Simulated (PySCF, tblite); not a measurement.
# C₅H₆N₂: open-shell or spin-flip excitations

Aim: compute the open-shell or spin-flip excitations of C₅H₆N₂ (`C=C/C(C#N)=N/C`).

Programs: tblite 0.8.0 and PySCF 2.14.0, with routines of our own; each step states its level. All values are computed. Atoms count from 0.

## (1) The starting structure

13 atoms, charge 0, multiplicity 1; geometry from: force field or distance geometry start.

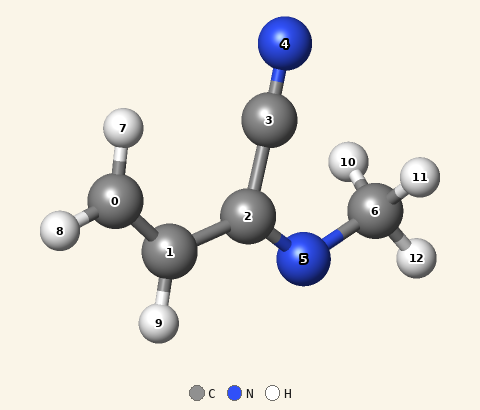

The starting geometry (carbon grey, nitrogen blue, hydrogen white).

## (2) Optimising the geometry with GFN2-xTB, one coordinate held

What the job is given:

```
{"job": {"kind": "relax", "xc": "GFN2-xTB", "basis": "xTB"}, "charge": 0, "multiplicity": 1}
C     -1.810900    -1.237700    -0.369800
C     -0.572500    -0.759600    -0.307400
C     -0.210600     0.558000     0.297600
C     -1.234700     1.459400     0.837000
N     -2.079600     2.126400     1.280800
N      0.938000     1.098400     0.405800
C      1.066600     2.414200     1.017800
H     -2.679100    -0.686200     0.002500
H     -2.007700    -2.211900    -0.810300
H      0.245200    -1.362700    -0.680000
H      0.520700     3.172000     0.451400
H      0.717900     2.400700     2.062600
H      2.116000     2.703300     1.040900
```

On the command line:

```bash
OMP_NUM_THREADS=1 python excited_run.py task.json out
```

The driver reads the jobs from task.json and runs them one after another.

What it wrote:

```text
step      E/eV     max force
  0    -530.45534    2.451
  1    -530.47484    5.819
  2    -530.61708    1.086
  3    -530.66531    1.066
  4    -530.70651    0.744
  5    -530.73056    0.407
  6    -530.74030    0.412
  7    -530.75497    0.634
  8    -530.76469    0.492
  9    -530.77235    0.229
 10    -530.77955    0.315
 11    -530.78753    0.373
 12    -530.79320    0.230
 13    -530.79619    0.154
 14    -530.79813    0.155
 15    -530.80067    0.200
 16    -530.80374    0.240
 17    -530.80700    0.206
 18    -530.81003    0.138
 19    -530.81293    0.163
 20    -530.81555    0.174
 21    -530.81796    0.139
 22    -530.81999    0.121
 23    -530.82125    0.108
 24    -530.82184    0.103
 25    -530.82218    0.102
 26    -530.82244    0.101
 27    -530.82262    0.097
 28    -530.82270    0.096
 29    -530.82273    0.098
 30    -530.82276    0.098
 31    -530.82278    0.098
 32    -530.82280    0.098
 33    -530.82282    0.098
 34    -530.82283    0.099
 35    -530.82286    0.100
 36    -530.82288    0.102
 37    -530.82289    0.104
 38    -530.82290    0.105
```

One coordinate is held by a constraint (a dihedral, as typed in the start), so the force along it need not vanish.

Step by step: (not every step is listed)

| step | energy from step 0 (eV) | largest force (eV/Å) |
| --- | --- | --- |
| 0 | 0.0000 | 2.4508 |
| 1 | -0.0195 | 5.8191 |
| 2 | -0.1617 | 1.0861 |
| 3 | -0.2100 | 1.0655 |
| 4 | -0.2512 | 0.7445 |
| 5 | -0.2752 | 0.4066 |
| 6 | -0.2850 | 0.4121 |
| 7 | -0.2996 | 0.6345 |
| 8 | -0.3093 | 0.4919 |
| 10 | -0.3242 | 0.3155 |
| 12 | -0.3379 | 0.2297 |
| 14 | -0.3428 | 0.1546 |
| 16 | -0.3484 | 0.2400 |
| 18 | -0.3547 | 0.1380 |
| 20 | -0.3602 | 0.1741 |
| 22 | -0.3646 | 0.1208 |
| 24 | -0.3665 | 0.1026 |
| 26 | -0.3671 | 0.1011 |
| 28 | -0.3674 | 0.0963 |
| 30 | -0.3674 | 0.0976 |
| 32 | -0.3675 | 0.0979 |
| 33 | -0.3675 | 0.0978 |
| 34 | -0.3675 | 0.0990 |
| 35 | -0.3675 | 0.1003 |
| 36 | -0.3675 | 0.1024 |
| 37 | -0.3676 | 0.1043 |
| 38 | -0.3676 | 0.1050 |

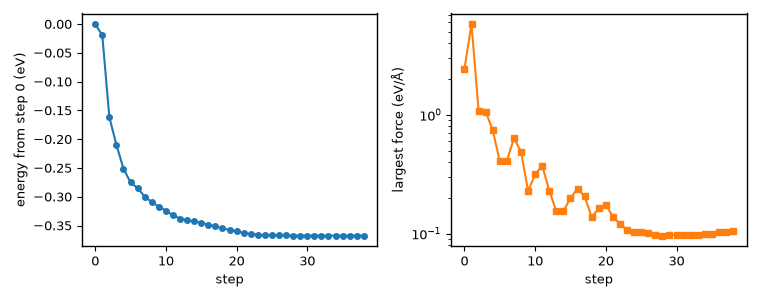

Energy and force, step by step.

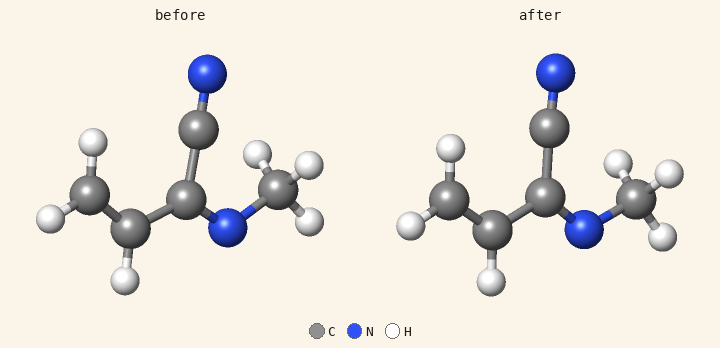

Before and after, at one scale.

Distances of close pairs at the start and the end, largest changes first:

```csv
bond,before (Å),after (Å),change (Å)
C1–C2,1.494,1.457,-0.038
C2–C3,1.467,1.436,-0.031
N5–C6,1.457,1.430,-0.027
C3–N4,1.164,1.146,-0.018
C0–H7,1.094,1.079,-0.015
C0–H8,1.087,1.076,-0.011
C6–H11,1.102,1.094,-0.007
C1–H9,1.082,1.080,-0.002
```

The end geometry stands in the next job.

## (3) Open-shell or spin-flip excitations: collinear spin-flip TDA BHandHLYP/def2-SVP

What the job is given:

```
{"job": {"kind": "uabs", "xc": "BHandHLYP", "basis": "def2-SVP", "nstates": 8, "spin_flip": true, "ref_mult": 3}, "charge": 0, "multiplicity": 1}
C     -1.776178    -1.208080    -0.362873
C     -0.569224    -0.665696    -0.247158
C     -0.325016     0.634111     0.363773
C     -1.465005     1.362659     0.844754
N     -2.325126     2.008283     1.241912
N      0.862642     1.090452     0.419037
C      1.153957     2.369034     0.988714
H     -2.661980    -0.707744    -0.004106
H     -1.920023    -2.170833    -0.822035
H      0.321044    -1.161667    -0.605432
H      0.647861     3.173947     0.447145
H      0.835201     2.429691     2.033801
H      2.231163     2.520095     0.931322
```

Method: collinear spin-flip TDA BHandHLYP/def2-SVP, vertical, gas phase, core orbitals frozen in the response.

What it wrote:

```text
coarse grid: 11280 points
cycle   1  E = -302.9231596746  dE =  1.268e+00  |g| = 3.675e-01  |ddm| = 2.945e+00
cycle   2  E = -302.8610479501  dE =  6.211e-02  |g| = 5.698e-01  |ddm| = 9.266e-01
cycle   3  E = -303.0105671244  dE = -1.495e-01  |g| = 5.358e-02  |ddm| = 5.183e-01
cycle   4  E = -303.0132637470  dE = -2.697e-03  |g| = 3.330e-02  |ddm| = 1.244e-01
cycle   5  E = -303.0141468209  dE = -8.831e-04  |g| = 1.392e-02  |ddm| = 4.397e-02
cycle   6  E = -303.0144270773  dE = -2.803e-04  |g| = 7.931e-03  |ddm| = 3.369e-02
cycle   7  E = -303.0145742834  dE = -1.472e-04  |g| = 5.800e-03  |ddm| = 1.906e-02
cycle   8  E = -303.0146782584  dE = -1.040e-04  |g| = 3.773e-03  |ddm| = 1.963e-02
cycle   9  E = -303.0147862291  dE = -1.080e-04  |g| = 3.254e-03  |ddm| = 2.299e-02
cycle  10  E = -303.0149433645  dE = -1.571e-04  |g| = 2.334e-03  |ddm| = 4.396e-02
cycle  11  E = -303.0150337400  dE = -9.038e-05  |g| = 1.267e-03  |ddm| = 4.882e-02
cycle  12  E = -303.0150408312  dE = -7.091e-06  |g| = 8.692e-04  |ddm| = 1.036e-02
final grid: 110256 points
cycle  13  E = -303.0504837764  dE = -1.468e-05  |g| = 1.869e-03  |ddm| = 1.359e-02
cycle  14  E = -303.0504831583  dE =  6.181e-07  |g| = 2.445e-03  |ddm| = 3.995e-03
cycle  15  E = -303.0504859050  dE = -2.747e-06  |g| = 4.559e-04  |ddm| = 2.164e-03
cycle  16  E = -303.0504860548  dE = -1.497e-07  |g| = 1.811e-04  |ddm| = 5.594e-04
cycle  17  E = -303.0504861487  dE = -9.391e-08  |g| = 1.425e-04  |ddm| = 5.289e-04
cycle  18  E = -303.0504862000  dE = -5.135e-08  |g| = 8.819e-05  |ddm| = 3.980e-04
cycle  19  E = -303.0504862817  dE = -8.163e-08  |g| = 7.219e-05  |ddm| = 7.663e-04
cycle  20  E = -303.0504863256  dE = -4.396e-08  |g| = 5.235e-05  |ddm| = 5.666e-04
cycle  21  E = -303.0504863728  dE = -4.722e-08  |g| = 3.128e-05  |ddm| = 9.137e-04
cycle  22  E = -303.0504863859  dE = -1.305e-08  |g| = 2.464e-05  |ddm| = 4.150e-04
cycle  23  E = -303.0504863912  dE = -5.325e-09  |g| = 2.228e-05  |ddm| = 1.800e-04
cycle  24  E = -303.0504863944  dE = -3.201e-09  |g| = 2.154e-05  |ddm| = 9.656e-05
cycle  25  E = -303.0504864070  dE = -1.261e-08  |g| = 1.922e-05  |ddm| = 4.232e-04
cycle  26  E = -303.0504864242  dE = -1.722e-08  |g| = 1.385e-05  |ddm| = 7.202e-04
cycle  27  E = -303.0504864380  dE = -1.376e-08  |g| = 9.808e-06  |ddm| = 9.609e-04
cycle  28  E = -303.0504864410  dE = -3.027e-09  |g| = 5.718e-06  |ddm| = 4.301e-04
cycle  29  E = -303.0504864418  dE = -7.680e-10  |g| = 3.483e-06  |ddm| = 2.686e-04
converged SCF energy = -303.0504864418

<S^2> of the reference = 2.0367 (exact 2.0000)

Spin-flip excitations, energies against the reference
state   eV       nm        f      <S^2>   main configurations
  1  -2.8684        -   0.00000   0.097   Ha->Lb 0.95
  2   0.6372    353.7   0.00133   1.054   H-1a->Lb 0.87, H-1a->L+1b 0.09
  3   0.8103    337.0   0.00010   2.072   H-2a->Lb 0.45, Ha->L+1b 0.42
  4   2.5699    228.0   0.14950   0.815   H-4a->Lb 0.27, H-2a->Lb 0.27, Ha->L+2b 0.20, Ha->L+1b 0.10
  5   3.5622    192.8   0.82602   0.328   Ha->L+1b 0.42, H-4a->Lb 0.23, H-2a->Lb 0.22
  6   3.8366    184.9   0.00033   1.106   H-3a->Lb 0.89
  7   4.3516    171.7   0.11357   1.030   Ha->L+2b 0.64, H-4a->Lb 0.32
  8   4.5332    167.5   0.00032   1.074   H-6a->Lb 0.45, H-5a->Lb 0.38
```

It took 28 s on 1 thread of Arm Neoverse N1, shared host; peak memory 0.54 GiB.

The ⟨S²⟩ below is that of the reference state, of multiplicity 3.

In short:

```csv
quantity,value
low spin less high spin,-3.679 eV
⟨S²⟩,2.037
```

Löwdin spin populations of the reference state:

C0 0.61; C1 -0.03; C2 0.40; C3 -0.07; N4 0.21; N5 0.82; C6 -0.02; H7 0.00; H8 0.00; H9 0.00; H10 0.04; H11 0.04; H12 0.00

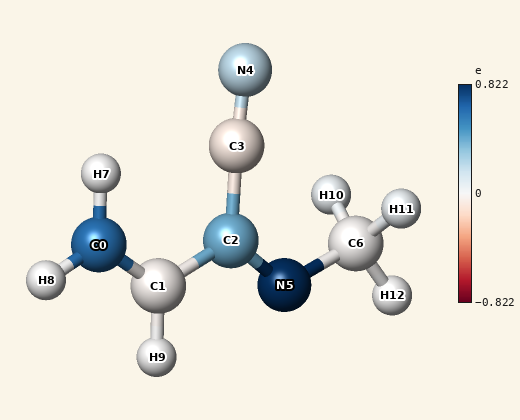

Löwdin spin populations of the reference state, as colours on the atoms.

## (4) Summary of results

| quantity | value |
| --- | --- |
| low spin less high spin (step 3, collinear spin-flip TDA BHandHLYP/def2-SVP) | -3.679 eV |

What this shows: The values above hold for this geometry and these levels alone.
